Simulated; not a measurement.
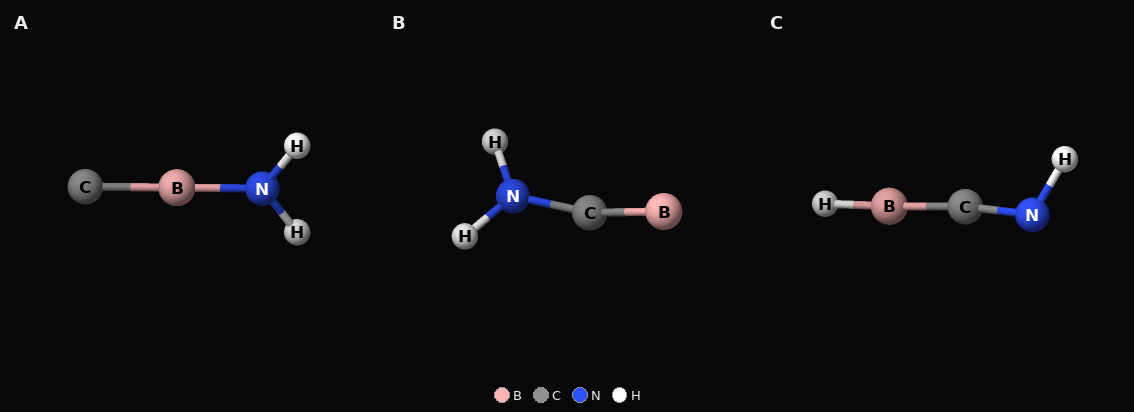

3 stationary structures of one formula. Geometries: PBE0-D4/def2-TZVP. Electronic energies: ωB97M-V/def2-TZVPP, without zero-point energy. No frequency run is at hand to confirm each as a minimum.

> Which structure is the most stable?

C is lowest; A lies 147.8 kJ/mol above it, B lies 200.1 kJ/mol above it.

Time and hardware: 3 timed runs behind this (wB97M-V/def2-TZVPP; inputs of 5 atoms) took 3.1 to 6.5 s of wall time each, on 2 threads of Arm Neoverse V2. The hosts were shared, and the program was a development build.
